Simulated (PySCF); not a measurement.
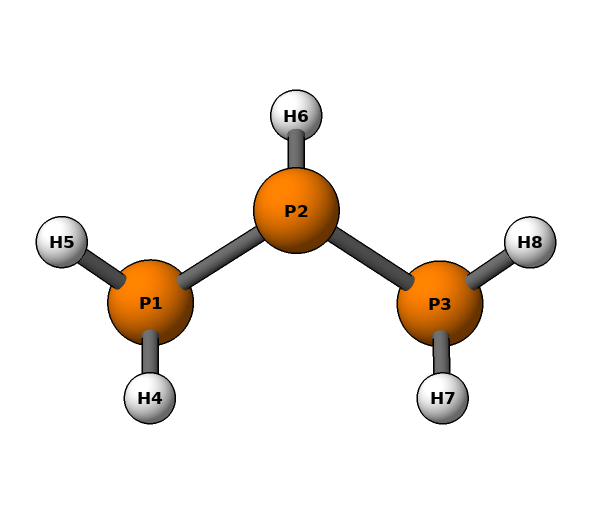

The questions are on isotropic NMR shieldings of the P atoms. Computed geometry: PBE0-D3(BJ)/def2-SVP optimisation. No frequency run is at hand to confirm it as a minimum. Properties computed with GIAO WP04/pcSseg-2 NMR shielding, non-relativistic, gas phase (PySCF 2.14.0).

List the isotropic NMR shieldings of the P atoms.

```csv
atom,σ (ppm)
P1,446.0
P2,395.0
P3,445.9
```

The WP04/pcSseg-2 NMR shielding run behind this (8 atoms in its input) took 12 s on one thread of Intel Xeon Platinum 8488C, with a peak memory of 0.77 GiB. The host was shared with other jobs.
